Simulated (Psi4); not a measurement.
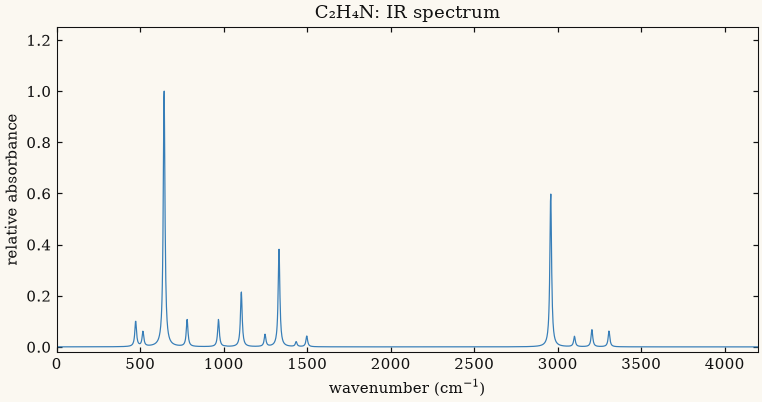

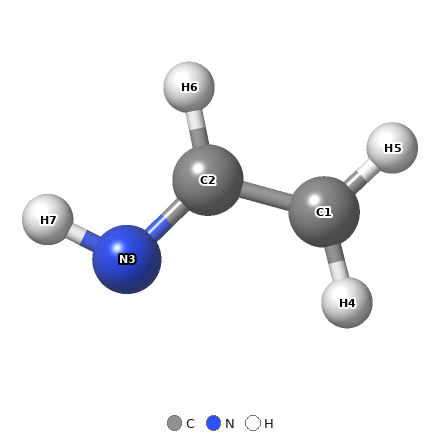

Infrared spectrum of C₂H₄N, SMILES [CH2]/C=N/[H], doublet. Unscaled harmonic wavenumbers and double-harmonic intensities, BP86/6-31G(d) (dispersion D3(BJ)) in Psi4, at a geometry relaxed at this level, isolated molecule. Lorentzian lines of 12 cm⁻¹ full width. Close modes add up in the curve.

> Which lines are the most intense?

643.0 cm⁻¹ (105.7 km/mol), 2958.0 cm⁻¹ (62.9 km/mol) and 1331.1 cm⁻¹ (39.9 km/mol).

> Which is the highest mode?

3306.9 cm⁻¹ (6.5 km/mol).

> List the modes.

| cm⁻¹ | km/mol |
| --- | --- |
| 472.8 | 10.5 |
| 516.4 | 6.0 |
| 643.0 | 105.7 |
| 780.8 | 11.0 |
| 968.6 | 11.1 |
| 1010.5 | 0.1 |
| 1105.4 | 22.5 |
| 1247.4 | 4.9 |
| 1331.1 | 39.9 |
| 1433.8 | 2.0 |
| 1497.3 | 4.4 |
| 2958.0 | 62.9 |
| 3100.2 | 4.2 |
| 3204.7 | 7.0 |
| 3306.9 | 6.5 |

Known limits of this run: double-zeta basis.

Cost: the Psi4 run behind this (7 atoms in its input) needed 2.4 min of wall time on one thread of Intel Xeon 6975P-C (Granite Rapids). Launch command: `psi4 job.in job.out -n 1`. The host was shared, so the time is rough.
